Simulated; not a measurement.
# The potential across 1T-SiSe₂ under 2H-TaSe₂

1T-SiSe₂ under 2H-TaSe₂ between vacuum on both sides (PBE-D3(BJ), 18 × 18 k-points in the plane). The curve is the electrostatic potential energy of an electron, averaged over planes parallel to the surface; zero is the Fermi level.

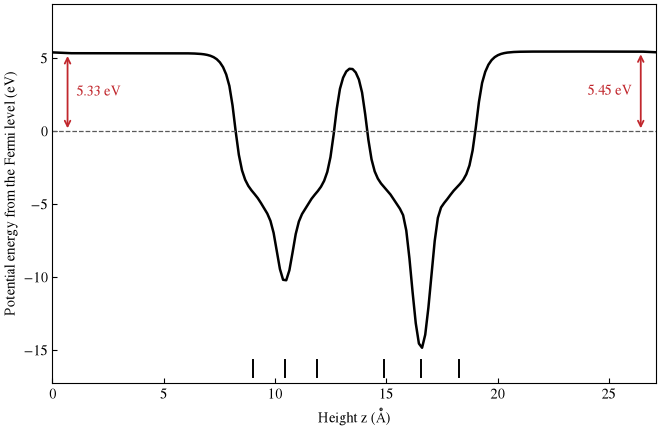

Away from the layers the potential is flat, and its height above the Fermi level is the work function: 5.45 eV on the upper face and 5.33 eV on the lower one. The difference of 0.12 eV is the step that the slab's dipole makes between its two sides. The ticks at the foot mark the six atomic layers, 9.3 Å from the first to the last. Near the atoms the curve depends on how their cores are smoothed; only its flat parts count here. Both sheets share one cell in the plane, so at least one of them is strained.

Unless a measurement is named, the values are calculated.

Run time: 29 s on 4 threads of Intel Xeon Platinum 8375C at 2.90GHz (Ice Lake), shared host (SCF, bands and DOS, PBE-D3(BJ), TaSiSe4, 6 atoms, k-mesh 18×18×1, cutoff 420 eV).
